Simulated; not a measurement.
# LiGe5Pb: one candidate structure, part 2 of 3

Aim: relax LiGe5Pb from this start, ZnPd5Se type (P4/mmm, No. 123), and see where it ends.

DFT PBE, scalar-relativistic, plane waves, PAW. Earlier steps stand in the parts before.

**3. Rough relaxation on the coarse mesh**

The input, input.yaml:

```yaml
crystal:
  lattice:
    - [4.1871446379, 0.0, 0.0]
    - [0.0, 4.1871446379, 0.0]
    - [0.0, 0.0, 7.3540982931]
  atoms:
    - { symbol: Li, position: [0.5, 0.5, 0.0] }
    - { symbol: Ge, position: [0.5, 0.0, 0.7262] }
    - { symbol: Ge, position: [0.0, 0.5, 0.7262] }
    - { symbol: Ge, position: [0.5, 0.0, 0.2738] }
    - { symbol: Ge, position: [0.0, 0.5, 0.2738] }
    - { symbol: Ge, position: [0.0, 0.0, 0.0] }
    - { symbol: Pb, position: [0.0, 0.0, 0.5] }
basis:
  ecutwfc: 420
kpoints:
  mp_grid: { grid: [4, 4, 4] }
hamiltonian:
  xc: pbe
scf:
  occupations: { method: gaussian, width: 0.1 }
  lower_state_search: "off"
output:
  forces: true
  stress: true
  eigenvalues: true
relax:
  adjacent_minimum: "off"
  f_tol: 0.04
  max_steps: 70
  cell: { stress_tol: 0.4 }
```

Run with:

```
$ dft run input.yaml --threads 1 --pin off --max-ram 2560MiB --backend cpu --events-out ev --progress --plain --runs-dir out
```

The program printed:

```text
Warning: RAYON_NUM_THREADS=1 ignored (pool sized by the plan → 1); use --threads N
Engine: dft, x86_64-unknown-linux-gnu
Pseudopotentials: kind: paw
Pseudopotential: Li, paw, valence charge 3, recommended cutoff 420 eV (normal), Li.paw
Pseudopotential: Ge, paw, valence charge 14, recommended cutoff 420 eV (normal), Ge.paw
Pseudopotential: Pb, paw, valence charge 14, recommended cutoff 420 eV (normal), Pb.paw
Functional definition: PBE
  parameter kappa = 0.804
  parameter beta = 0.06672455060314922
  exchange = pbe_x(kappa = kappa, mu = beta*pi^2/3)
  correlation = pbe_c(beta = beta)
Crystal: 7 atoms, lattice volume = 128.933 Å³
Basis set: ecut = 420 eV, 2481 PW (Γ), exchange–correlation on 60×60×100 points (8 copies of the dense FFT grid, shifted against one another)
Bands: 53, of which v1, the nominal top of the filled ones, is band 44 counted from 1 (43 counted from 0)
Symmetry: 16 space group operations
Space group: P4/mmm (ITA 123), of the structure as read, at distance tolerance 5.1e-5 Å
k-points: 18 of 64
Non-local potential: Li, projectors of the file, l = 0: 3, l = 1: 2, l = 2: 1
Non-local potential: Ge, projectors of the file, l = 0: 2, l = 1: 2, l = 2: 3, l = 3: 1
Non-local potential: Pb, projectors of the file, l = 0: 2, l = 1: 2, l = 2: 2, l = 3: 2
PAW form: soft (Blöchl's): semilocal exchange-correlation on the pseudo side does not see the compensation charge
PAW one-centre angular grid: Li, 110 points (default); XC on 64 Gauss nodes
PAW one-centre angular grid: Ge, 590 points (default); XC on 64 Gauss nodes
PAW one-centre angular grid: Pb, 590 points (default); XC on 64 Gauss nodes
Initial density: superposition of atomic densities (neutral atoms: chi_scale 0, normalization atom), corrected by the library's trained network
Initial wavefunctions: pseudopotential atomic-orbital guess
Functional: x = pbe(κ = 0.804, μ = 0.2195149727645171), c = pbe(β = 0.06672455060314922)
SCF iter   1: F=—  HF=-33582.668897 eV  |F-HF|=—  |Δ(HF+E_count)|=         —  Δρ=1.86e-3  dr2=9.66e-3  ethr=1.77e-3  ⟨swp⟩=6.6  Hψ=3607  notcnv=0  defer=2
preconditioner: auto → Kerker (q_TF=auto, 2.555 Å⁻¹)  [metal: Δε(μ)=0.039 eV  Ē_g=21.360 eV  σ=0.100 eV  W_gap=0.21  n_scr=36 (ndim 8)  ℏωp=30.1 eV  f_vac=0.009  D(μ)=3.96/eV (n_scr^D=36)]
SCF iter   2: F=—  HF=-33582.665921 eV  |F-HF|=—  |Δ(HF+E_count)|=   2.98e-3  Δρ=1.24e-3  dr2=5.82e-3  ethr=1.11e-5  ⟨swp⟩=1.9  Hψ=1201  notcnv=0  defer=4
SCF iter   3: F=—  HF=-33582.664984 eV  |F-HF|=—  |Δ(HF+E_count)|=   9.38e-4  Δρ=4.86e-4  dr2=5.11e-4  ethr=6.69e-6  ⟨swp⟩=3.0  Hψ=1738  notcnv=0  defer=4
SCF iter   4: F=—  HF=-33582.664770 eV  |F-HF|=—  |Δ(HF+E_count)|=   2.13e-4  Δρ=2.03e-4  dr2=1.92e-4  ethr=5.87e-7  ⟨swp⟩=2.0  Hψ=1640  notcnv=0  defer=4
SCF iter   5: F=—  HF=-33582.664757 eV  |F-HF|=—  |Δ(HF+E_count)|=   1.38e-5  Δρ=1.06e-4  dr2=4.77e-5  ethr=2.21e-7  ⟨swp⟩=2.0  Hψ=967  notcnv=0  defer=4
SCF iter   6: F=—  HF=-33582.664842 eV  |F-HF|=—  |Δ(HF+E_count)|=   8.58e-5  Δρ=3.91e-5  dr2=4.22e-6  ethr=5.49e-8  ⟨swp⟩=2.0  Hψ=1044  notcnv=0  defer=4
SCF iter   7: F=—  HF=-33582.664845 eV  |F-HF|=—  |Δ(HF+E_count)|=   2.17e-6  Δρ=2.13e-5  dr2=4.97e-7  ethr=4.85e-9  ⟨swp⟩=2.0  Hψ=1459  notcnv=0  defer=4
SCF iter   8: F=-33582.664844 eV  HF=-33582.664844 eV  |F-HF|=8.46e-8  |Δ(HF+E_count)|=   4.13e-7  Δρ=6.63e-6  dr2=6.76e-8  ethr=1.15e-10  ⟨swp⟩=9.9  Hψ=3997  notcnv=0
SCF 1 converged in 8 iterations: F = -33582.664844 eV  dr2 = 6.76e-8
relax step   1: F+E_penalty+E_count = -33582.66484420 eV  Δ(F+E_penalty+E_count) = +0.000e0 eV  max|allowed force component| = 2.363e0 eV/Å  Δτ_max = 0.0000 Å  P = +15.506 GPa  Ω = 128.933 Å³  (8 SCF iters, dr2 threshold 1.00e-7 eV, accepted)
Crystal: 7 atoms, lattice volume = 140.623 Å³
Basis set: ecut = 420 eV, 2737 PW (Γ), exchange–correlation on 60×60×100 points (8 copies of the dense FFT grid, shifted against one another)
Initial density: handed on by an earlier stage of this run
Initial wavefunctions: those handed on with the density
iter 1 solved again at ethr=6.19e-5 eV; its pass at ethr=3.10e-3 eV (dr2=5.38e-2 eV) is discarded
SCF iter   1: F=—  HF=-33584.546226 eV  |F-HF|=—  |Δ(HF+E_count)|=         —  Δρ=9.29e-3  dr2=5.74e-2  ethr=6.19e-5  ⟨swp⟩=2.1  Hψ=4723  notcnv=0
preconditioner: auto → LDOS  [metal: Δε(μ)=0.010 eV  Ē_g=21.095 eV  σ=0.100 eV  W_gap=0.06  n_scr=38 (ndim 8)  ℏωp=28.9 eV  f_vac=0.026  D(μ)=4.51/eV (n_scr^D=36)  β→1.0]
SCF iter   2: F=—  HF=-33584.545300 eV  |F-HF|=—  |Δ(HF+E_count)|=   9.26e-4  Δρ=2.25e-3  dr2=6.04e-3  ethr=6.19e-5  ⟨swp⟩=2.3  Hψ=1716  notcnv=0
SCF iter   3: F=—  HF=-33584.544529 eV  |F-HF|=—  |Δ(HF+E_count)|=   7.71e-4  Δρ=9.87e-4  dr2=1.30e-3  ethr=6.94e-6  ⟨swp⟩=2.0  Hψ=1722  notcnv=0
SCF iter   4: F=—  HF=-33584.543895 eV  |F-HF|=—  |Δ(HF+E_count)|=   6.35e-4  Δρ=3.51e-4  dr2=2.25e-4  ethr=1.50e-6  ⟨swp⟩=2.0  Hψ=1694  notcnv=0
SCF iter   5: F=—  HF=-33584.543955 eV  |F-HF|=—  |Δ(HF+E_count)|=   6.01e-5  Δρ=1.49e-4  dr2=3.81e-5  ethr=2.59e-7  ⟨swp⟩=2.0  Hψ=1692  notcnv=0
SCF iter   6: F=—  HF=-33584.543943 eV  |F-HF|=—  |Δ(HF+E_count)|=   1.16e-5  Δρ=3.32e-5  dr2=3.52e-6  ethr=4.38e-8  ⟨swp⟩=2.0  Hψ=1717  notcnv=0
SCF iter   7: F=-33584.543943 eV  HF=-33584.543943 eV  |F-HF|=1.48e-7  |Δ(HF+E_count)|=   4.65e-7  Δρ=6.02e-6  dr2=1.92e-7  ethr=8.05e-10  ⟨swp⟩=7.3  Hψ=3625  notcnv=0
the search or the solves at the SCF's close seem to have found levels that the self-consistency loop had missed (the run counts 1). By its estimate they hold under 1e-12 electrons; where the run keeps them, the occupations were computed again with them
SCF 2 converged in 7 iterations: F = -33584.543943 eV  dr2 = 1.92e-7
relax step   2: F+E_penalty+E_count = -33584.54394272 eV  Δ(F+E_penalty+E_count) = -1.879e0 eV  max|allowed force component| = 8.648e-1 eV/Å  Δτ_max = 0.1536 Å  P = +5.203 GPa  Ω = 140.623 Å³  energy of the carried Pulay correction = -2.272e-3 eV  (7 SCF iters, dr2 threshold 7.00e-7 eV, accepted)
Crystal: 7 atoms, lattice volume = 144.830 Å³
Basis set: ecut = 420 eV, 2803 PW (Γ), exchange–correlation on 60×60×100 points (8 copies of the dense FFT grid, shifted against one another)
iter 1 solved again at ethr=9.57e-6 eV; its pass at ethr=3.10e-3 eV (dr2=8.33e-3 eV) is discarded
SCF iter   1: F=—  HF=-33585.084878 eV  |F-HF|=—  |Δ(HF+E_count)|=         —  Δρ=4.37e-3  dr2=8.62e-3  ethr=9.57e-6  ⟨swp⟩=2.1  Hψ=5301  notcnv=0
preconditioner: auto → LDOS  [metal: Δε(μ)=0.095 eV  Ē_g=20.997 eV  σ=0.100 eV  W_gap=0.49  n_scr=38 (ndim 8)  ℏωp=28.4 eV  f_vac=0.029  D(μ)=1.97/eV (n_scr^D=8)  β→1.0]
SCF iter   2: F=—  HF=-33585.085778 eV  |F-HF|=—  |Δ(HF+E_count)|=   8.99e-4  Δρ=1.02e-3  dr2=1.89e-3  ethr=9.57e-6  ⟨swp⟩=2.0  Hψ=1601  notcnv=0
SCF iter   3: F=—  HF=-33585.085361 eV  |F-HF|=—  |Δ(HF+E_count)|=   4.16e-4  Δρ=3.13e-4  dr2=1.32e-4  ethr=2.18e-6  ⟨swp⟩=2.0  Hψ=1718  notcnv=0
SCF iter   4: F=—  HF=-33585.085471 eV  |F-HF|=—  |Δ(HF+E_count)|=   1.10e-4  Δρ=8.82e-5  dr2=9.10e-6  ethr=1.51e-7  ⟨swp⟩=2.0  Hψ=1711  notcnv=0
SCF iter   5: F=—  HF=-33585.085467 eV  |F-HF|=—  |Δ(HF+E_count)|=   3.98e-6  Δρ=3.16e-5  dr2=1.68e-6  ethr=1.05e-8  ⟨swp⟩=2.0  Hψ=1716  notcnv=0
SCF iter   6: F=-33585.085467 eV  HF=-33585.085467 eV  |F-HF|=4.44e-8  |Δ(HF+E_count)|=   1.46e-7  Δρ=8.21e-6  dr2=1.20e-7  ethr=8.05e-10  ⟨swp⟩=7.4  Hψ=4159  notcnv=0
the search or the solves at the SCF's close seem to have found levels that the self-consistency loop had missed (the run counts 1). By its estimate they hold under 1e-12 electrons; where the run keeps them, the occupations were computed again with them
SCF 3 converged in 6 iterations: F = -33585.085467 eV  dr2 = 1.20e-7
relax step   3: F+E_penalty+E_count = -33585.08546696 eV  Δ(F+E_penalty+E_count) = -5.415e-1 eV  max|allowed force component| = 4.206e-1 eV/Å  Δτ_max = 0.0695 Å  P = +2.206 GPa  Ω = 144.830 Å³  energy of the carried Pulay correction = -3.043e-3 eV  (6 SCF iters, dr2 threshold 7.00e-7 eV, accepted)
[... from here on, the SCF cycles and remarks between the steps are left out ...]
relax step   4: F+E_penalty+E_count = -33585.29556502 eV  Δ(F+E_penalty+E_count) = -2.101e-1 eV  max|allowed force component| = 8.285e-2 eV/Å  Δτ_max = 0.0718 Å  P = +0.686 GPa  Ω = 147.123 Å³  energy of the carried Pulay correction = -3.453e-3 eV  (6 SCF iters, dr2 threshold 7.00e-7 eV, accepted)
relax step   5: F+E_penalty+E_count = -33585.30558738 eV  Δ(F+E_penalty+E_count) = -1.002e-2 eV  max|allowed force component| = 2.665e-3 eV/Å  Δτ_max = 0.0179 Å  P = +0.139 GPa  Ω = 148.307 Å³  energy of the carried Pulay correction = -3.662e-3 eV  (5 SCF iters, dr2 threshold 7.00e-7 eV, accepted)
relax step   6: F+E_penalty+E_count = -33585.34070664 eV  Δ(F+E_penalty+E_count) = -3.512e-2 eV  max|allowed force component| = 2.637e-3 eV/Å  Δτ_max = 0.0000 Å  P = +0.578 GPa  Ω = 148.307 Å³  stress off target by 1.38e0 GPa  SCF on the basis re-selected at this cell (its energy is not comparable with the rows above)  (7 SCF iters)
relax step   7: F+E_penalty+E_count = -33585.35349172 eV  Δ(F+E_penalty+E_count) = -1.279e-2 eV  max|allowed force component| = 2.593e-2 eV/Å  Δτ_max = 0.0026 Å  P = +0.163 GPa  Ω = 149.567 Å³  energy of the carried Pulay correction = -2.105e-4 eV  (5 SCF iters, dr2 threshold 7.00e-7 eV, accepted)
relax step   8: F+E_penalty+E_count = -33585.36577346 eV  Δ(F+E_penalty+E_count) = -1.228e-2 eV  max|allowed force component| = 4.510e-2 eV/Å  Δτ_max = 0.0091 Å  P = -0.507 GPa  Ω = 151.430 Å³  energy of the carried Pulay correction = -5.387e-4 eV  (5 SCF iters, dr2 threshold 7.00e-7 eV, accepted)
relax step   9: F+E_penalty+E_count = -33585.37276139 eV  Δ(F+E_penalty+E_count) = -6.988e-3 eV  max|allowed force component| = 4.465e-2 eV/Å  Δτ_max = 0.0110 Å  P = +0.103 GPa  Ω = 149.856 Å³  energy of the carried Pulay correction = -2.436e-4 eV  (5 SCF iters, dr2 threshold 7.00e-7 eV, accepted)
relax step  10: F+E_penalty+E_count = -33585.37464315 eV  Δ(F+E_penalty+E_count) = -1.882e-3 eV  max|allowed force component| = 7.502e-3 eV/Å  Δτ_max = 0.0080 Å  P = +0.037 GPa  Ω = 149.949 Å³  energy of the carried Pulay correction = -2.528e-4 eV  (4 SCF iters, dr2 threshold 6.27e-7 eV, accepted)
iter 1 solved again at ethr=2.05e-7 eV; its pass at ethr=3.10e-3 eV (dr2=1.78e-4 eV) is discarded
SCF iter   1: F=—  HF=-33585.355263 eV  |F-HF|=—  |Δ(HF+E_count)|=         —  Δρ=1.04e-3  dr2=7.65e-5  ethr=2.05e-7  ⟨swp⟩=3.0  Hψ=5659  notcnv=0
preconditioner: auto → LDOS  [metal: Δε(μ)=0.077 eV  Ē_g=20.884 eV  σ=0.100 eV  W_gap=0.41  n_scr=38 (ndim 8)  ℏωp=28.0 eV  f_vac=0.031  D(μ)=2.68/eV (n_scr^D=16)  β→1.0]
SCF iter   2: F=—  HF=-33585.375072 eV  |F-HF|=—  |Δ(HF+E_count)|=   1.98e-2  Δρ=6.08e-5  dr2=4.14e-5  ethr=8.80e-8  ⟨swp⟩=2.7  Hψ=1262  notcnv=0
SCF iter   3: F=—  HF=-33585.375046 eV  |F-HF|=—  |Δ(HF+E_count)|=   2.55e-5  Δρ=4.63e-5  dr2=5.42e-6  ethr=4.76e-8  ⟨swp⟩=2.0  Hψ=1088  notcnv=0
SCF iter   4: F=—  HF=-33585.375070 eV  |F-HF|=—  |Δ(HF+E_count)|=   2.36e-5  Δρ=1.33e-5  dr2=5.01e-7  ethr=6.23e-9  ⟨swp⟩=2.0  Hψ=1142  notcnv=0
SCF iter   5: F=—  HF=-33585.375070 eV  |F-HF|=—  |Δ(HF+E_count)|=   1.40e-8  Δρ=3.28e-6  dr2=3.09e-8  ethr=5.75e-10  ⟨swp⟩=2.0  Hψ=1628  notcnv=0
SCF iter   6: F=-33585.375070 eV  HF=-33585.375070 eV  |F-HF|=1.41e-9  |Δ(HF+E_count)|=  5.97e-10  Δρ=1.07e-6  dr2=2.04e-9  ethr=5.15e-12  ⟨swp⟩=5.6  Hψ=3666  notcnv=0
SCF 11 converged in 6 iterations: F = -33585.375070 eV  dr2 = 2.04e-9
relax step  11: F+E_penalty+E_count = -33585.37507003 eV  Δ(F+E_penalty+E_count) = -4.269e-4 eV  max|allowed force component| = 7.524e-3 eV/Å  Δτ_max = 0.0000 Å  P = +0.038 GPa  Ω = 149.949 Å³  stress off target by 1.57e-1 GPa  SCF on the basis re-selected at this cell (its energy is not comparable with the rows above)  (6 SCF iters)
basis re-selected at this cell: Δ(F+E_penalty+E_count) = -4.269e-4 eV, ΔP = +0.001 GPa vs the last step (what re-selecting the basis moved, of the pressure what is left beyond the Pulay correction that the steps carried, after the strain that the cell walked since its last selection, with what the two solves' SCF thresholds leave and, on support functions, any second-order correction that the steps lacked; it is no measure of the basis error at this ecutwfc). This SCF's stress stands 1.57e-1 GPa from its target on what of the cell is left free (relax.cell.stress_tol is 4.00e-1 GPa) and its largest allowed force component is 7.52e-3 eV/Å (relax.f_tol is 4.00e-2 eV/Å): within both
SCF converged after 6 iterations
Free energy (F): -33585.375070 eV
Harris-Foulkes:  -33585.375070 eV  (|F-HF|=1.41e-9)
Internal energy: -33585.361591 eV  (E = F + TS)
E sigma→0 (E₀):  -33585.368331 eV
Entropy (-TS):   -0.013479 eV (-1.926 meV/atom)
Fermi energy:    9.132897 eV
--- Per-component energies (eV) ---
  E_band       = -828.726816
  E_kinetic    = 860.809098
  E_local      = -13369.469130  (includes V_loc(G=0)·N_el)
  E_nonlocal   = 2393.169655
  E_hartree    = 5818.088624
  E_xc         = -608.566825
  E_vxc        = -467.693534  (∫ρ·V_xc dr)
  E_paw        = -20509.421757  (= ΣΔE_a)
  E_vpaw       = -1881.722573  (= ΣTr[D̂ρ^β])
  E_aug_tail   = 0.001402  (compensation charges beyond the density's cutoff)
  E_ewald      = -8169.972659
  E_smearing   = -0.013479  (= −TS)
  E_closure    = -0.000000  (closes the sum)
  Σ components = -33585.375070   (vs F -33585.375070, Δ=0.00e0)
--- Forces (eV/Å), atoms counted from 1 ---
  atom   1  Li     0.00000000     0.00000000     0.00000000
  atom   2  Ge     0.00000000     0.00000000     0.00752379
  atom   3  Ge     0.00000000     0.00000000     0.00752379
  atom   4  Ge     0.00000000     0.00000000    -0.00752379
  atom   5  Ge     0.00000000     0.00000000    -0.00752379
  atom   6  Ge     0.00000000     0.00000000     0.00000000
  atom   7  Pb     0.00000000     0.00000000     0.00000000
  max |Σ_I F_I| component: 7.89e-31 eV/Å
--- Stress (GPa, compression-positive) ---
        0.136093       0.000000       0.000000
        0.000000       0.136093       0.000000
        0.000000       0.000000      -0.157232
  P = ⅓ Tr σ = 0.0383 GPa (0.383 kbar)
--- Band table (eV; the first three rows and the last of 18) ---
  k-point 0: bands = ["-37.4975", "-15.6285", "-15.6285", "-15.6153", "-15.6057", "-15.6038", "-15.5587", "-15.5512", "-15.5123", "-15.5110", "-15.5061", "-15.4956", "-15.4928", "-15.4928", "-15.4747", "-15.4747", "-15.4550", "-15.4550", "-15.4437", "-15.4437", "-15.4419", "-15.4381", "-15.4302", "-15.4289", "-15.3835", "-15.3835", "-7.8812", "-7.8379", "-7.8266", "-7.8266", "-7.8032", "-3.0911", "-1.8003", "-0.3726", "3.4627", "4.2855", "4.6615", "5.5797", "6.0853", "6.0853", "7.4549", "7.4549", "9.8416", "9.8416", "10.0701", "10.0932", "10.4654", "11.9628", "12.1122", "12.8293", "12.8293", "14.6220", "14.6220"]
  k-point 1: bands = ["-37.4975", "-15.6285", "-15.6285", "-15.6152", "-15.6057", "-15.6038", "-15.5587", "-15.5511", "-15.5125", "-15.5107", "-15.5064", "-15.4955", "-15.4930", "-15.4930", "-15.4747", "-15.4747", "-15.4551", "-15.4551", "-15.4436", "-15.4436", "-15.4422", "-15.4379", "-15.4302", "-15.4289", "-15.3835", "-15.3835", "-7.8812", "-7.8378", "-7.8266", "-7.8266", "-7.8032", "-2.9988", "-2.1221", "0.1717", "2.6260", "4.2992", "4.6423", "6.1603", "6.1603", "6.4974", "7.2429", "7.2429", "9.2063", "10.2412", "10.2621", "10.2621", "11.1159", "11.8231", "12.2774", "12.4374", "12.4374", "14.0063", "14.3465"]
  k-point 2: bands = ["-37.4975", "-15.6285", "-15.6285", "-15.6152", "-15.6057", "-15.6038", "-15.5587", "-15.5511", "-15.5126", "-15.5105", "-15.5067", "-15.4953", "-15.4931", "-15.4931", "-15.4746", "-15.4746", "-15.4551", "-15.4551", "-15.4434", "-15.4434", "-15.4424", "-15.4377", "-15.4302", "-15.4289", "-15.3835", "-15.3835", "-7.8812", "-7.8377", "-7.8266", "-7.8266", "-7.8032", "-2.8350", "-2.4445", "1.0378", "1.5863", "4.3144", "4.6214", "6.2616", "6.2616", "7.0282", "7.0282", "7.9154", "7.9516", "10.4488", "10.8961", "10.8961", "11.4911", "11.6230", "11.7821", "11.7821", "12.5417", "13.5832", "13.7651"]
  k-point 17: bands = ["-37.4972", "-15.6121", "-15.6121", "-15.6042", "-15.6033", "-15.6023", "-15.5220", "-15.5220", "-15.5212", "-15.5212", "-15.5016", "-15.4967", "-15.4950", "-15.4903", "-15.4650", "-15.4650", "-15.4591", "-15.4591", "-15.4522", "-15.4502", "-15.4499", "-15.4408", "-15.4273", "-15.4273", "-15.4220", "-15.4220", "-7.8594", "-7.8594", "-7.8383", "-7.8064", "-7.7842", "0.4355", "0.8204", "0.8850", "0.8850", "1.2672", "1.2672", "4.8906", "4.9105", "4.9991", "5.7467", "6.4258", "6.4258", "7.2061", "7.2061", "12.1055", "12.1662", "12.9787", "13.2437", "13.4569", "13.4569", "14.0663", "14.0663"]
--- Relaxed structure (9 steps of the walk, 9 accepted, 2 SCFs on fresh bases) ---
  F+E_penalty+E_count = -33585.37507003 eV   max|allowed force component| = 7.524e-3 eV/Å   (the final SCF, on the basis selected at the relaxed cell)
  cell:  # Å, volume = 149.9486 Å³
    - [4.110351991113916, -1.1772409339362868e-33, 0.0]
    - [-1.1772409339362868e-33, 4.110351991113916, 0.0]
    - [0.0, 0.0, 8.875328052713666]
  atoms:
    - { symbol: Li, position: [0.5, 0.5, -6.739579199200359e-19] }
    - { symbol: Ge, position: [0.5, -4.2004955294195216e-35, 0.7682652482562622] }
    - { symbol: Ge, position: [1.3259346046975477e-33, 0.5, 0.7682652482562622] }
    - { symbol: Ge, position: [0.5, 4.962821940808217e-35, 0.23173475174373778] }
    - { symbol: Ge, position: [1.5092009541021029e-33, 0.5, 0.23173475174373778] }
    - { symbol: Ge, position: [-3.1483824114793673e-34, 1.4758844664932633e-36, -6.739579199200359e-19] }
    - { symbol: Pb, position: [-6.752620616435613e-34, -2.8362649312609666e-36, 0.5] }
```

Wall time 26 s (1 thread of AMD EPYC 9R45 (Zen 5), shared host); peak memory 0.54 GiB.

Step by step:

```
step  energy from step 1 (eV/cell)  largest force component (eV/Å)  pressure (GPa)  volume (Å³)
   1                        0.0000                          2.3630           15.51       128.93
   2                       -1.8791                          0.8648            5.20       140.62
   3                       -2.4206                          0.4206            2.21       144.83
   4                       -2.6307                          0.0828            0.69       147.12
   5                       -2.6407                          0.0027            0.14       148.31
   6                       -2.6759                          0.0026            0.58       148.31
   7                       -2.6886                          0.0259            0.16       149.57
   8                       -2.7009                          0.0451           -0.51       151.43
   9                       -2.7079                          0.0447            0.10       149.86
  10                       -2.7098                          0.0075            0.04       149.95
  11                       -2.7102                          0.0075            0.04       149.95
```

Step 1 is the start. Steps 6, 11 each repeat the geometry before them on a plane-wave basis chosen anew, so the energy can jump there without any move.

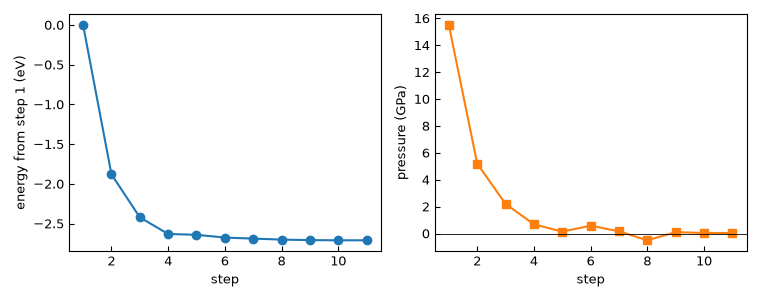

Energy and pressure along the relaxation.

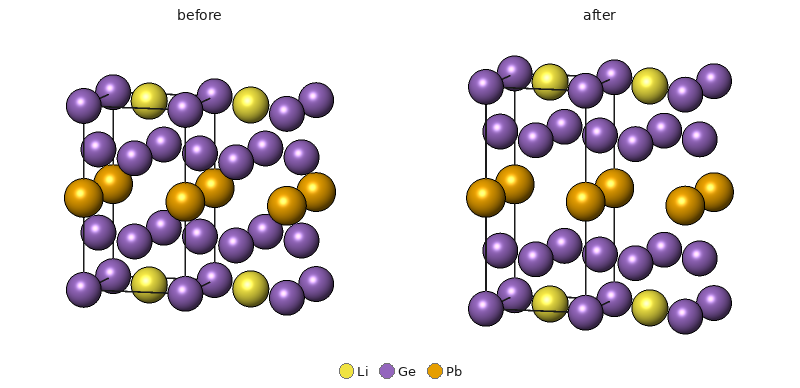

The structure before (left) and after (right) the relaxation, drawn at the same scale.

|  | before | after | change |
| --- | --- | --- | --- |
| a (Å) | 4.187 | 4.110 | -1.8 % |
| b (Å) | 4.187 | 4.110 | -1.8 % |
| c (Å) | 7.354 | 8.875 | +20.7 % |
| volume (Å³/atom) | 18.42 | 21.42 | +16.3 % |
| shortest distance (Å) | 2.674 | 2.906 | +8.7 % |
| space group (0.01 Å) | P4/mmm | P4/mmm | same |

The run keeps the 16 symmetry operations of the start, so it could not have lowered the symmetry.

(Part 2 of 3 ends here.)
